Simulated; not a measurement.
## Single-point calculation of BiF$_{3}$

The run: single-point calculation of BiF$_{3}$ (slab, 12 atoms in the cell). Method and program: DFT, PBE, plane waves, PAW.

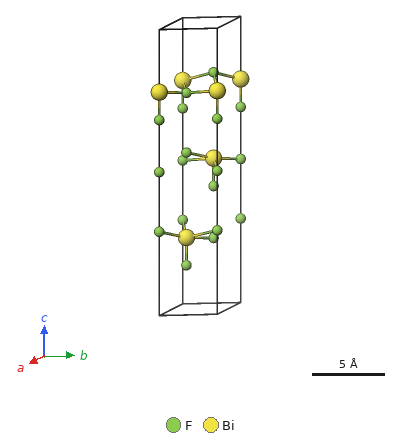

The input geometry (ball-and-stick view of the cell of the calculation, with the vacuum cut short, seen slightly off an axis).

## The input
```yaml
crystal:
  lattice:
    - [4.0914443237, 0.0, 0.0]
    - [-2.0457221618, 3.5432947225, 0.0]
    - [0.0, 0.0, 24.1867883287]
  atoms:
    - { symbol: F, position: [0.6666666667, 0.3333333333, 0.2115618358] }
    - { symbol: F, position: [0.3333333333, 0.6666666667, 0.2796296949] }
    - { symbol: F, position: [0.0, 0.0, 0.3243265803] }
    - { symbol: Bi, position: [0.6666666667, 0.3333333333, 0.2941113258] }
    - { symbol: F, position: [0.3333333333, 0.6666666667, 0.4338555741] }
    - { symbol: F, position: [0.0, 0.0, 0.5014317424] }
    - { symbol: F, position: [0.6666666667, 0.3333333333, 0.5467062402] }
    - { symbol: Bi, position: [0.3333333333, 0.6666666667, 0.5168852107] }
    - { symbol: F, position: [0.0, 0.0, 0.6560722865] }
    - { symbol: F, position: [0.6666666667, 0.3333333333, 0.7239829521] }
    - { symbol: F, position: [0.3333333333, 0.6666666667, 0.772216333] }
    - { symbol: Bi, position: [0.0, 0.0, 0.7392202241] }
basis:
  ecutwfc: 420
kpoints:
  Mp_grid: { grid: [9, 9, 1] }
hamiltonian:
  xc: pbe
scf:
  occupations: { method: gaussian, width: 0.05 }
  max_iter: 75
output:
  forces: true
  eigenvalues: true
efield:
  axis: 3
  dipole_correction: true
  ramp_width: 0.04
```

Hardware: 2 threads of Arm Neoverse V1, 24 GiB of memory available, shared host.

Run as:
```bash
dft run input.yaml --threads 2 --pin off --max-ram 5632MiB --backend cpu --events-out ev --progress --plain --runs-dir out
```

## What the program printed
```
Error: YAML parse error: error: line 22 column 3: unknown field `Mp_grid`, expected one of mp_grid, list, band_path, initial_grid, further_shifts
  --> <input>:22:3
   |
20 |   ecutwfc: 420
21 | kpoints:
22 |   Mp_grid: { grid: [9, 9, 1] }
   |   ^ unknown field `Mp_grid`, expected one of mp_grid, list, band_path, initial_grid, further_shifts
23 | hamiltonian:
24 |   xc: pbe
   |
```

## What the run reported

| quantity | value |
| --- | --- |
| outcome | refused by the program |

## What went wrong

The input was spoiled on purpose: a misspelt key (`kpoints.mp_grid`). The program refused the input: “YAML parse error: error: line 22 column 3: unknown field `Mp_grid`, expected one of mp_grid, list, band_path, initial_grid, further_shifts --> <input>:22:3 | 20 | ecutwfc: 420 21 | kpoints: 22 | Mp_grid: { grid: [9, 9, 1] } | ^ unknown field `Mp_grid`, expected one of mp_grid, list, band_path, initial_grid, …”

Run time: the run behind this (12 atoms in its input) lasted 0.02 s of wall time on 2 threads of Arm Neoverse V1. The machine was shared, and the program was a development build.
